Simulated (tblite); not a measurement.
# Run report: C4H7ClSSi, geometry relaxation

System: C4H7ClSSi.
Method: GFN2-xTB geometry optimisation, gas phase (tblite 0.8.0).

It belongs to a series of runs on one base structure; here: constitutional isomer.

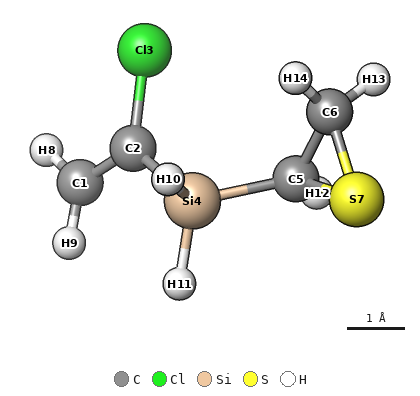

Figure 1. The starting structure (ball-and-stick view, seen at a tilt; atoms are numbered from 1 in the order of the input). Bond lengths as drawn: C–C 1.36 to 1.50 Å, C–Cl 1.75 Å, C–H 1.08 to 1.09 Å, C–S 1.72 to 1.73 Å, C–Si 1.87 to 1.89 Å and H–Si 1.47 to 1.49 Å.

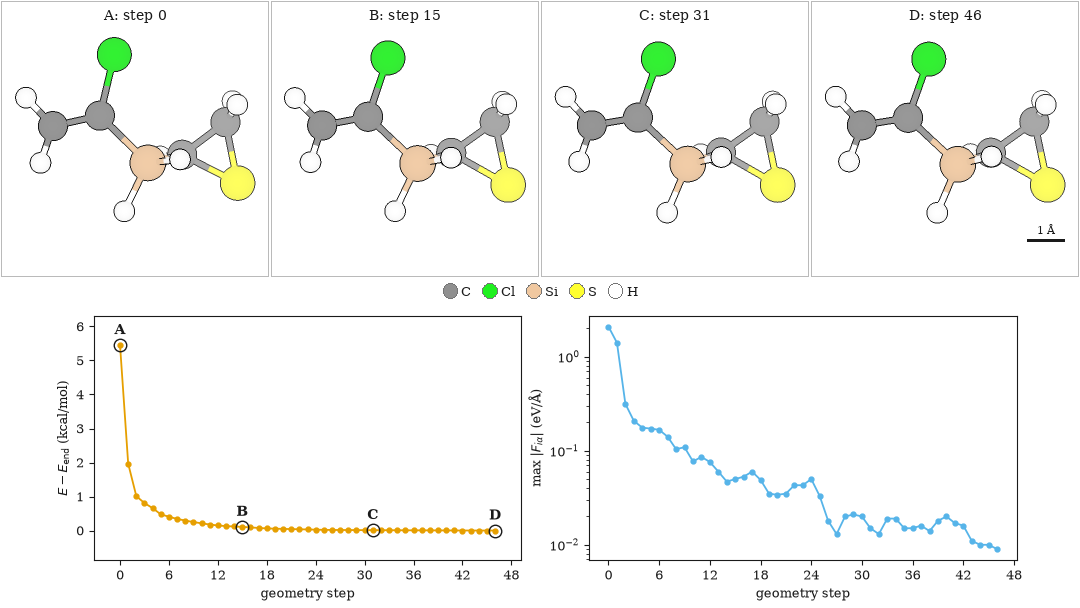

Figure 2. Frames of the relaxation (ball-and-stick view, seen at a tilt) above the curves, on which the letters mark them (steps are counted from 0).

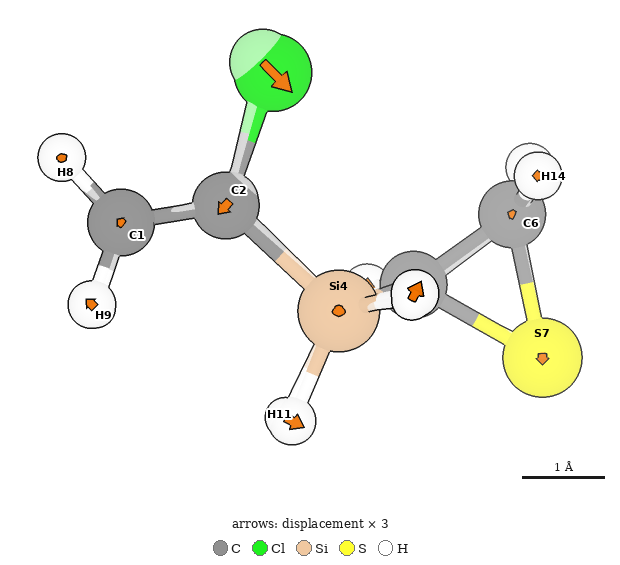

Figure 3. Start (faint) and end (solid) with the displacements as orange arrows, magnified 3 times (ball-and-stick view, seen at a tilt). The two geometries are laid on each other by the best rigid fit. The energy falls by 5.45 kcal/mol in 46 geometry steps. The largest force component goes from 2.1 to 0.009 eV/Å. Cl3 moves most after the best rigid fit: 0.18 Å. Largest moves by element: Cl 0.18 Å, H 0.09 Å, C 0.08 Å, Si 0.05 Å, S 0.05 Å. Among the contacts that change: C5–S7 1.730 → 1.816 Å, C6–S7 1.725 → 1.795 Å, C1–C2 1.359 → 1.321 Å, Si4–H11 1.492 → 1.462 Å. Among the angles that change: Cl3–C2–Si4 120.3° → 112.8°, C1–C2–Si4 123.1° → 127.7°, H10–Si4–H11 108.6° → 113.1°. (Atoms are counted from 1 in the order of the input.)

These pictures come from the run below.

### Input
```
{"job": {"kind": "relax", "xc": "GFN2-xTB", "basis": "xTB"}, "charge": 0, "multiplicity": 1}
C      2.742700    -0.327500     0.352100
C      1.534500     0.283100     0.227900
Cl     1.223000     1.632900     1.302500
Si     0.232800    -0.264200    -1.002300
C     -1.417800    -0.524800    -0.125500
C     -2.351400     0.644200     0.006000
S     -2.826100    -0.564400    -1.129200
H      3.478300     0.020400     1.078800
H      3.024500    -1.175200    -0.263400
H      0.123000     0.755500    -2.058000
H      0.675300    -1.546900    -1.622200
H     -1.390900    -1.253600     0.669400
H     -2.957400     0.712800     0.915300
H     -2.091200     1.607200    -0.423300
```

The first line tells a small driver script what to run in tblite; the rest is the geometry in Å.

Launched with:
```bash
OMP_NUM_THREADS=1 python <driver script> task.json out
```

### Output
```
step      E/eV     max force
  0    -587.45544    2.830
  1    -587.60650    1.548
  2    -587.64795    0.391
  3    -587.65674    0.264
  4    -587.66323    0.222
  5    -587.67112    0.186
  6    -587.67416    0.179
  7    -587.67697    0.151
  8    -587.67902    0.118
  9    -587.68094    0.116
 10    -587.68255    0.098
 11    -587.68407    0.090
 12    -587.68531    0.091
 13    -587.68611    0.069
 14    -587.68661    0.069
 15    -587.68711    0.068
 16    -587.68777    0.073
 17    -587.68848    0.077
 18    -587.68904    0.053
 19    -587.68939    0.042
 20    -587.68966    0.040
 21    -587.68991    0.043
 22    -587.69015    0.050
 23    -587.69039    0.050
 24    -587.69066    0.057
 25    -587.69089    0.039
 26    -587.69102    0.025
 27    -587.69109    0.019
 28    -587.69113    0.022
 29    -587.69119    0.025
 30    -587.69125    0.022
 31    -587.69129    0.018
 32    -587.69132    0.018
 33    -587.69136    0.021
 34    -587.69141    0.020
 35    -587.69146    0.018
 36    -587.69150    0.015
 37    -587.69152    0.016
 38    -587.69155    0.015
 39    -587.69160    0.023
 40    -587.69164    0.024
 41    -587.69169    0.018
 42    -587.69172    0.017
 43    -587.69174    0.014
 44    -587.69176    0.012
 45    -587.69177    0.010
 46    -587.69179    0.009
```

### Trajectory as extended XYZ (Å, eV, eV/Å), 8 of the 47 frames kept, from step=0 to step=46
```
14
Properties=species:S:1:pos:R:3:forces:R:3 step=0 energy=-587.45544
C     2.7427   -0.3275    0.3521   -1.1850   0.8170   0.0630
C     1.5345    0.2831    0.2279    2.0890  -0.7770   0.6710
Cl    1.2230    1.6329    1.3025   -0.1300  -0.2760  -0.3500
Si    0.2328   -0.2642   -1.0023    0.0950  -0.2470  -0.7660
C    -1.4178   -0.5248   -0.1255    1.2770   0.7230   0.6460
C    -2.3514    0.6442    0.0060    0.2600   0.5790   1.2070
S    -2.8261   -0.5644   -1.1292   -1.7550  -1.1560  -1.8960
H     3.4783    0.0204    1.0788   -0.2670  -0.1700  -0.3130
H     3.0245   -1.1752   -0.2634   -0.2270   0.3300   0.1580
H     0.1230    0.7555   -2.0580   -0.1020  -0.0500   0.1500
H     0.6753   -1.5469   -1.6222   -0.1650   0.3520   0.2480
H    -1.3909   -1.2536    0.6694   -0.2350  -0.0580   0.2970
H    -2.9574    0.7128    0.9153    0.1920   0.0400  -0.2560
H    -2.0912    1.6072   -0.4233    0.1560  -0.1060   0.1420
14
Properties=species:S:1:pos:R:3:forces:R:3 step=7 energy=-587.67697
C     2.7549   -0.3186    0.3684    0.0160  -0.0330  -0.0080
C     1.5696    0.2518    0.2389    0.0480   0.0030  -0.0140
Cl    1.1854    1.6056    1.2547   -0.1410   0.0520  -0.0180
Si    0.2553   -0.2588   -1.0281   -0.0220  -0.0310  -0.0290
C    -1.3836   -0.4839   -0.1120   -0.0770  -0.0060   0.0430
C    -2.3447    0.6356    0.0247    0.0780   0.0340   0.0040
S    -2.8563   -0.5978   -1.1693    0.0190  -0.0230  -0.0680
H     3.4939    0.0122    1.0798    0.0080  -0.0340  -0.0160
H     3.0025   -1.1543   -0.2601    0.0790  -0.0290   0.0140
H     0.1071    0.7737   -2.0525   -0.0150   0.0430   0.0380
H     0.6629   -1.5401   -1.6060   -0.0230  -0.0070  -0.0050
H    -1.4222   -1.2245    0.6783    0.0550  -0.0320   0.0650
H    -2.9539    0.7104    0.9147   -0.0210  -0.0410   0.0320
H    -2.0717    1.5883   -0.4033   -0.0050   0.1050  -0.0370
14
Properties=species:S:1:pos:R:3:forces:R:3 step=13 energy=-587.68611
C     2.7624   -0.3225    0.3712    0.0290   0.0010   0.0020
C     1.5769    0.2445    0.2284   -0.0140  -0.0120  -0.0060
Cl    1.1288    1.6004    1.2220    0.0260  -0.0300  -0.0180
Si    0.2540   -0.2617   -1.0304   -0.0340  -0.0300  -0.0170
C    -1.3808   -0.4817   -0.1007    0.0350  -0.0090  -0.0350
C    -2.3367    0.6417    0.0223   -0.0160   0.0090   0.0220
S    -2.8415   -0.5939   -1.1786    0.0600   0.0030   0.0340
H     3.5062    0.0000    1.0813   -0.0430   0.0380   0.0250
H     3.0246   -1.1584   -0.2538   -0.0040   0.0090   0.0050
H     0.0957    0.7935   -2.0321   -0.0040  -0.0090   0.0390
H     0.6495   -1.5457   -1.6083   -0.0220  -0.0060  -0.0400
H    -1.4149   -1.2175    0.6975    0.0070   0.0220  -0.0140
H    -2.9536    0.6986    0.9096   -0.0250   0.0270  -0.0080
H    -2.0711    1.6022   -0.4002    0.0050  -0.0130   0.0110
14
Properties=species:S:1:pos:R:3:forces:R:3 step=20 energy=-587.68966
C     2.7667   -0.3228    0.3721    0.0070  -0.0100   0.0190
C     1.5768    0.2298    0.2172   -0.0100   0.0070   0.0090
Cl    1.1150    1.5868    1.2020    0.0070  -0.0080   0.0000
Si    0.2529   -0.2754   -1.0371   -0.0230   0.0130  -0.0070
C    -1.3725   -0.4762   -0.0911    0.0200  -0.0170  -0.0060
C    -2.3318    0.6455    0.0265   -0.0240  -0.0060  -0.0210
S    -2.8218   -0.5939   -1.1794   -0.0080   0.0200   0.0340
H     3.4902    0.0161    1.0953    0.0030   0.0020  -0.0070
H     3.0416   -1.1587   -0.2469    0.0270   0.0060   0.0210
H     0.0876    0.8033   -2.0091    0.0000   0.0020  -0.0230
H     0.6297   -1.5552   -1.6373   -0.0230   0.0160  -0.0200
H    -1.4041   -1.2113    0.7064   -0.0180   0.0020   0.0180
H    -2.9640    0.7046    0.9042    0.0250  -0.0070  -0.0210
H    -2.0670    1.6069   -0.3947    0.0150  -0.0210   0.0050
14
Properties=species:S:1:pos:R:3:forces:R:3 step=26 energy=-587.69102
C     2.7681   -0.3246    0.3785    0.0020   0.0110  -0.0130
C     1.5759    0.2211    0.2137    0.0110  -0.0010   0.0000
Cl    1.1123    1.5798    1.1964   -0.0120  -0.0020  -0.0010
Si    0.2480   -0.2757   -1.0429    0.0180   0.0060   0.0170
C    -1.3707   -0.4795   -0.0870   -0.0140   0.0050   0.0060
C    -2.3282    0.6449    0.0248    0.0060   0.0000   0.0020
S    -2.8208   -0.5963   -1.1738   -0.0150  -0.0120  -0.0100
H     3.4850    0.0270    1.1022   -0.0020   0.0000   0.0100
H     3.0614   -1.1581   -0.2345   -0.0060  -0.0110   0.0030
H     0.0839    0.8084   -2.0105   -0.0030  -0.0020   0.0000
H     0.6088   -1.5504   -1.6619   -0.0020   0.0040  -0.0100
H    -1.4064   -1.2071    0.7174    0.0080  -0.0090  -0.0060
H    -2.9615    0.7056    0.9001    0.0080   0.0100   0.0170
H    -2.0563    1.6044   -0.3944    0.0010   0.0010  -0.0150
14
Properties=species:S:1:pos:R:3:forces:R:3 step=33 energy=-587.69136
C     2.7710   -0.3231    0.3790   -0.0180  -0.0010   0.0070
C     1.5779    0.2201    0.2129   -0.0050  -0.0050  -0.0030
Cl    1.1071    1.5771    1.1950    0.0000   0.0000   0.0000
Si    0.2481   -0.2753   -1.0424    0.0080   0.0000  -0.0030
C    -1.3711   -0.4806   -0.0871   -0.0070   0.0000   0.0010
C    -2.3277    0.6447    0.0246    0.0190   0.0020   0.0080
S    -2.8243   -0.5985   -1.1699   -0.0090  -0.0130  -0.0030
H     3.4839    0.0290    1.1066    0.0040  -0.0020  -0.0020
H     3.0640   -1.1602   -0.2296    0.0010   0.0060   0.0000
H     0.0821    0.8087   -2.0093   -0.0010   0.0110   0.0010
H     0.6031   -1.5460   -1.6718    0.0080  -0.0070  -0.0030
H    -1.4047   -1.2089    0.7169    0.0030   0.0010  -0.0010
H    -2.9557    0.7112    0.9034    0.0010   0.0040   0.0060
H    -2.0543    1.6013   -0.4002   -0.0030   0.0060  -0.0080
14
Properties=species:S:1:pos:R:3:forces:R:3 step=39 energy=-587.69160
C     2.7684   -0.3237    0.3822    0.0080  -0.0040  -0.0020
C     1.5755    0.2187    0.2135   -0.0040  -0.0030  -0.0030
Cl    1.1023    1.5757    1.1939   -0.0040   0.0060   0.0040
Si    0.2492   -0.2758   -1.0455   -0.0180  -0.0050  -0.0130
C    -1.3707   -0.4826   -0.0894    0.0100   0.0000  -0.0040
C    -2.3240    0.6451    0.0253   -0.0090  -0.0030  -0.0080
S    -2.8307   -0.6027   -1.1626    0.0020   0.0070   0.0100
H     3.4825    0.0285    1.1086   -0.0090   0.0030   0.0060
H     3.0640   -1.1595   -0.2266   -0.0040  -0.0050  -0.0050
H     0.0805    0.8139   -2.0070    0.0050  -0.0060   0.0070
H     0.6055   -1.5452   -1.6792    0.0050   0.0120   0.0060
H    -1.4016   -1.2102    0.7154    0.0050   0.0100   0.0030
H    -2.9470    0.7179    0.9077    0.0100  -0.0040  -0.0060
H    -2.0544    1.5993   -0.4084    0.0040  -0.0070   0.0050
14
Properties=species:S:1:pos:R:3:forces:R:3 step=46 energy=-587.69179
C     2.7647   -0.3252    0.3838    0.0010   0.0020  -0.0020
C     1.5718    0.2164    0.2119   -0.0020   0.0050   0.0040
Cl    1.0960    1.5734    1.1921   -0.0020  -0.0030  -0.0010
Si    0.2477   -0.2764   -1.0500    0.0060   0.0030  -0.0040
C    -1.3695   -0.4841   -0.0915    0.0060  -0.0030  -0.0010
C    -2.3210    0.6449    0.0241   -0.0030   0.0010   0.0020
S    -2.8366   -0.6072   -1.1544    0.0070   0.0020   0.0060
H     3.4750    0.0290    1.1131   -0.0040  -0.0070   0.0000
H     3.0629   -1.1604   -0.2250   -0.0020   0.0010   0.0040
H     0.0808    0.8188   -2.0045   -0.0010   0.0000  -0.0090
H     0.6103   -1.5418   -1.6863    0.0000  -0.0010  -0.0030
H    -1.3952   -1.2064    0.7180    0.0000  -0.0010   0.0040
H    -2.9359    0.7217    0.9113   -0.0040   0.0020   0.0000
H    -2.0516    1.5968   -0.4143   -0.0020   0.0010   0.0000
```

### Results in brief

- outcome: converged
- total energy: −587.6918 eV
- hardware: 1 CPU thread, shared host
- peak memory: 0.18 GiB

The GFN2-xTB geometry optimisation behind this (14 atoms in its input) took 0.39 s (wall time) on one thread of Intel Xeon Platinum 8488C. The machine was shared, so the time is rough.
